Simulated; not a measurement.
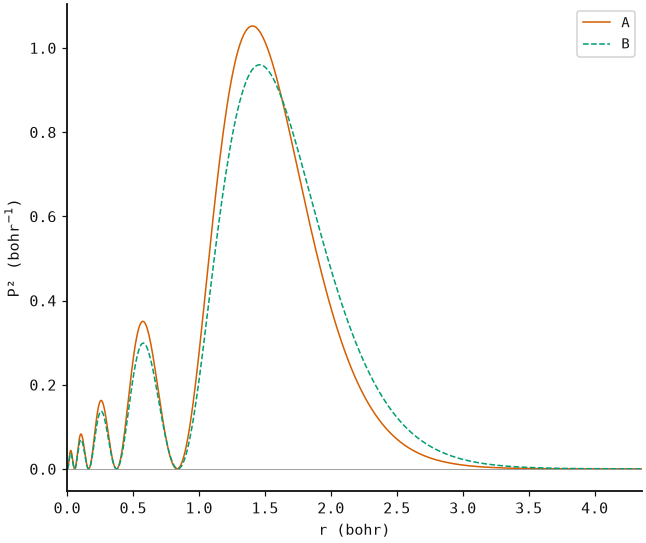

Two charge states of plutonium were computed: Pu¹⁰⁺ in [Xe] 4f14 5d10 5f2 6s2 6p2; Pu⁷⁺ in [Xe] 4f14 5d10 5f3 6s2 6p4. Method: scalar-relativistic Kohn-Sham, SCAN, spin-unpolarised, spherical densities, finite nucleus; computed with the in-house radial solver.

The plot shows P² of the 6p orbital in both runs (large components where relativistic).

Which curve belongs to which run?

A is Pu¹⁰⁺ in [Xe] 4f14 5d10 5f2 6s2 6p2 (⟨r⟩ = 1.46 bohr, eigenvalue −148.0 eV); B is Pu⁷⁺ in [Xe] 4f14 5d10 5f3 6s2 6p4 (⟨r⟩ = 1.56 bohr, eigenvalue −102.3 eV). Fewer electrons screen less, so the orbital shrinks.

Cost: of two timed runs behind this, the shorter took 0.14 s of wall time and the longer 0.15 s, on one thread (processor not recorded).
